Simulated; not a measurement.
# CHBrClNZn: what the fields show

The calculation's input:

```
crystal:
  periodic: [false, false, false]
  atoms:
    - { symbol: "N", position_ang: [0.123, -0.3498, 1.4526] }
    - { symbol: C, position_ang: [0.3187, -0.4002, 0.1872] }
    - { symbol: Cl, position_ang: [1.4429, -1.5822, -0.4061] }
    - { symbol: Zn, position_ang: [-0.2301, 0.5095, -1.244] }
    - { symbol: Br, position_ang: [-1.0096, 1.351, -1.8153] }
    - { symbol: H, position_ang: [-0.34553, 0.09541, 0.89521] }
basis:
  gaussian: { orbitals: def2-SVP }
hamiltonian:
  xc: hf
relax:
  f_tol: 0.02
  max_steps: 50
output:
  orbitals: {}
```

Run with:

```sh
dft run input.yaml --threads 2 --pin off --max-ram 3072MiB --backend cpu --events-out ev --progress --plain --runs-dir out
```

The fields are those of the run's last geometry, not of the input's.

All numbers below come from RHF/def2-SVP.

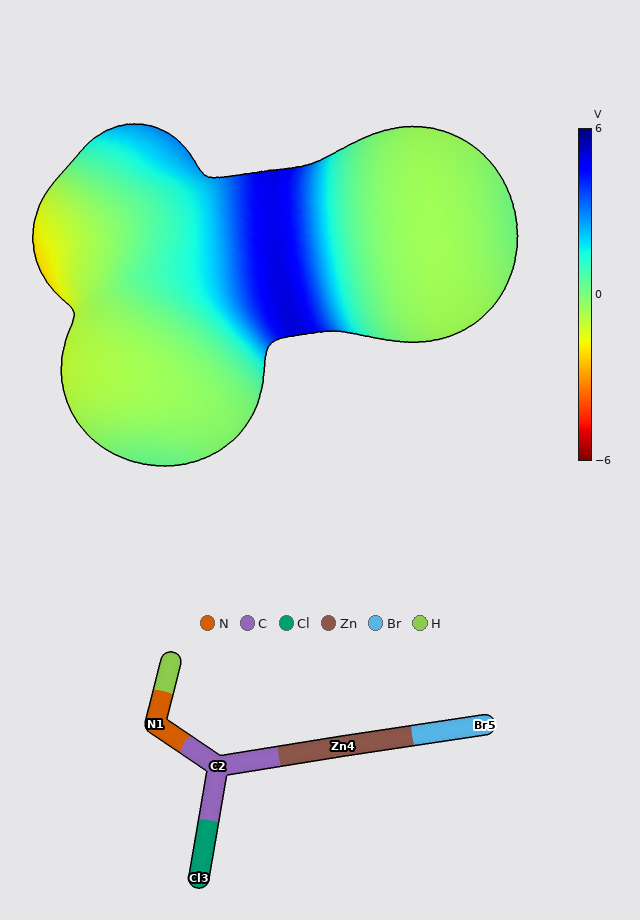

Figure 1. The molecular electrostatic potential painted on the density surface at 0.004 e/bohr³, seen at a tilt; red is negative and blue positive. The bare structure is drawn below in the same view.

**Which sites attract a positive test charge, and which a negative one?**

A positive charge is drawn to the negative regions and a negative charge to the positive ones. The most negative region (about −2.1 V) lies over N1, the most positive (about +5.0 V) over Zn4. Cl3 shows a σ-hole: about +0.2 V at the tip opposite its bond, against about −0.5 V on its flanks. N1 is a likely acceptor of a hydrogen bond.

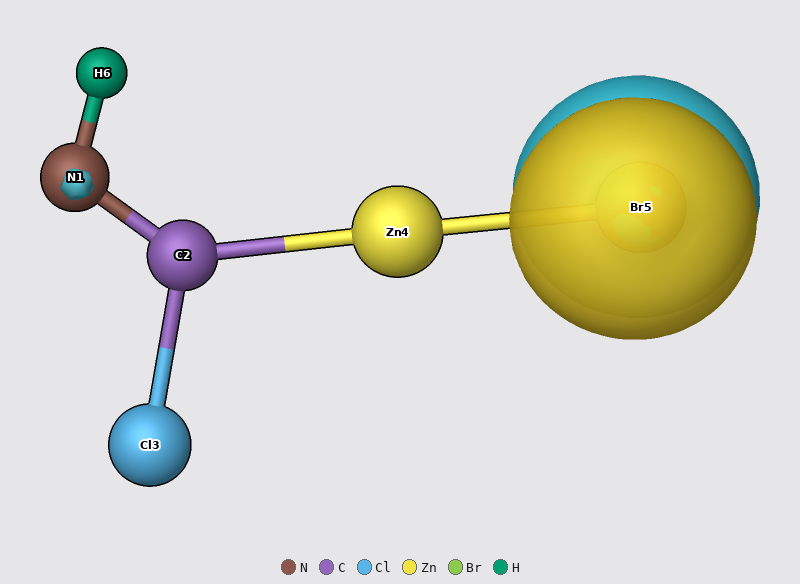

Figure 2. The HOMO−1 at ±0.15 Å⁻³ᐟ² (yellow and cyan are the two phases), seen across its widest extent.

**What is the character of this orbital?**

Its weight (Hirshfeld) is mainly on Br5 (about 90 %) and Zn4 (about 5 %); it changes sign across the molecular plane (π type). Its energy is −11.38 eV.

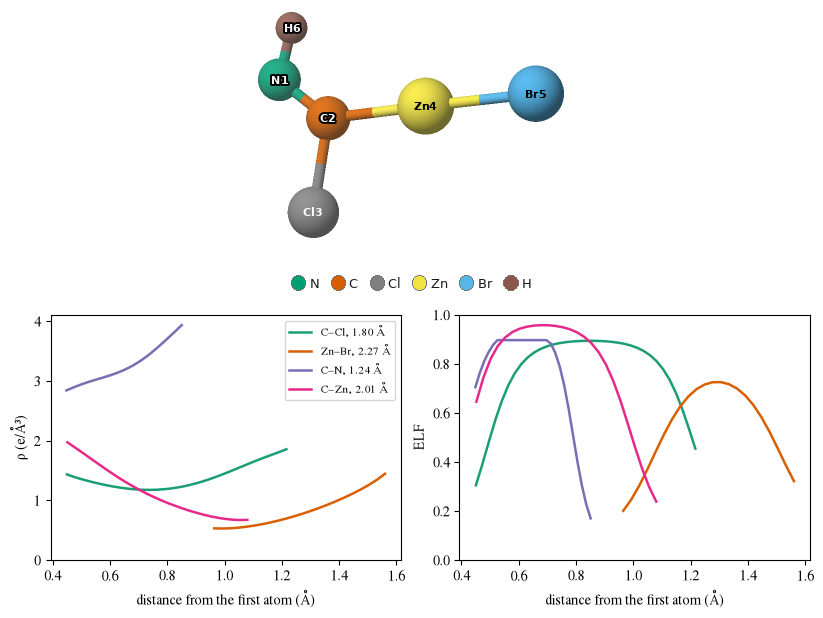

Figure 3. Total electron density and electron localisation function along straight lines between neighbouring atoms. The curves leave out the atomic cores. The structure is drawn too.

**What can be read from the curves?**

C–Cl (1.80 Å): ρ at the midpoint is about 1.3 e/Å³; the ELF peaks at about 0.90 between the atoms; a covalent bond.
Zn–Br (2.27 Å): the density is about 0.61 e/Å³ at the midpoint, with its minimum of 0.53 e/Å³ about 1.0 Å from Zn; the ELF peaks at about 0.75 in the valence shell of Br, 1.0 Å from its nucleus, and is about 0.55 at the midpoint.
C–N (1.24 Å): ρ at the midpoint is about 3.1 e/Å³; the ELF peaks at about 0.90 between the atoms; a short, multiple covalent bond.
C–Zn (2.01 Å): ρ at the midpoint is about 0.69 e/Å³; the ELF peaks at about 0.95 in the valence shell of C, 0.7 Å from its nucleus, and is about 0.45 at the midpoint.

The run behind this (6 atoms in its input) needed 44 s of wall time on 2 threads of Intel Xeon Platinum 8488C (Sapphire Rapids), with a peak memory of 0.31 GiB. The host was shared with other jobs. The program was a development build.
